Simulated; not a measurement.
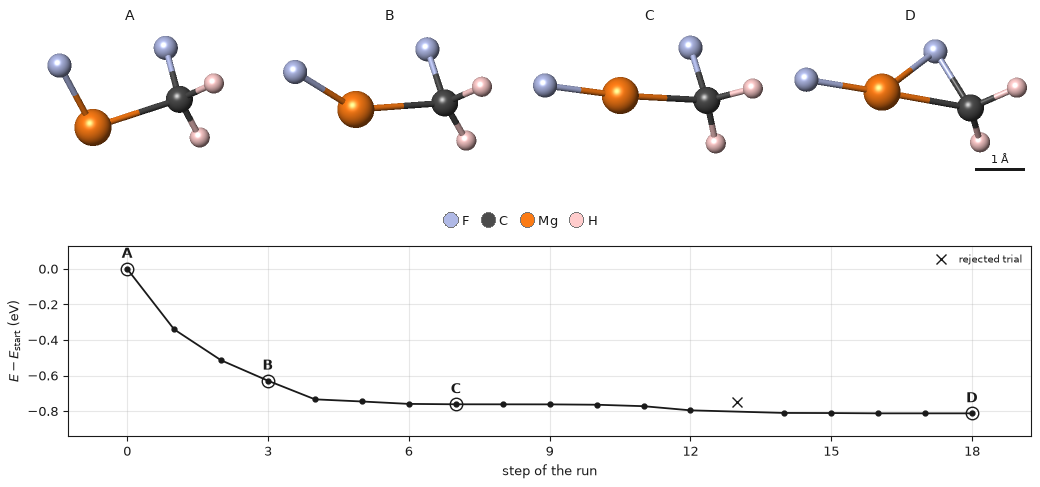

Frames of a relaxation of CH2F2Mg, marked on the history of the run. Style: ball-and-stick. Shown at a tilt.

The run was meant to prepare an end point of a later path (torsion) calculation, from a guessed geometry; whether the relaxed structure still is that end point isn't judged here.

The calculation used RKS PBE-D4/def2-SVP.

Input file:
```yaml
crystal:
  periodic: [false, false, false]
  atoms:
    - { symbol: F, position_ang: [-1.24438, 1.31848, 0.1411] }
    - { symbol: C, position_ang: [-0.05951, 0.62346, 0.0874] }
    - { symbol: Mg, position_ang: [-0.54682, -1.37586, -0.24585] }
    - { symbol: F, position_ang: [-1.5609, -1.97669, 1.00147] }
    - { symbol: H, position_ang: [0.53592, 1.03379, -0.73055] }
    - { symbol: H, position_ang: [0.45065, 0.75162, 1.04399] }
basis:
  gaussian: { orbitals: def2-SVP }
hamiltonian:
  xc: pbe
  dispersion: d4
relax:
  f_tol: 0.015
  max_steps: 40
output:
  orbitals: {}
```

Launched with:
```bash
dft run input.yaml --threads 1 --pin off --max-ram 2048MiB --backend cpu --events-out ev --progress --plain --runs-dir out
```

> What happens along the run?

After 17 accepted moves (18 points after the start) the energy has fallen by 0.812 eV. Largest force component: 1.2 eV/Å at the start, 0.0063 eV/Å at the end. The line search rejected the trial step at point 13 of the run, counted from 0. Mg3 moves most after the best rigid fit: 0.77 Å. Largest moves by element: Mg 0.77 Å, F 0.75 Å, H 0.58 Å, C 0.31 Å. Near-neighbour distances that change, for instance: F1–Mg3 2.810 → 2.087 Å, F1–C2 1.375 → 1.535 Å, Mg3–F4 1.716 → 1.776 Å, C2–H5 1.092 → 1.109 Å. Among the angles between lasting bonds that change: C2–Mg3–F4 111.0° → 179.0°, F1–C2–Mg3 106.8° → 68.9°, Mg3–C2–H6 111.2° → 125.5°. Cost: 55 s on 1 thread of Intel(R) Xeon(R) Processor @ 2.70GHz, with other jobs on the host, peak memory 0.15 GiB. From step 0 to 3: F4 moves most (0.58 Å), energy −0.629 eV. From step 3 to 7: Mg and F atoms move most (0.34 Å), energy −0.132 eV. From step 7 to 18: F1 moves most (0.45 Å), energy −0.051 eV.
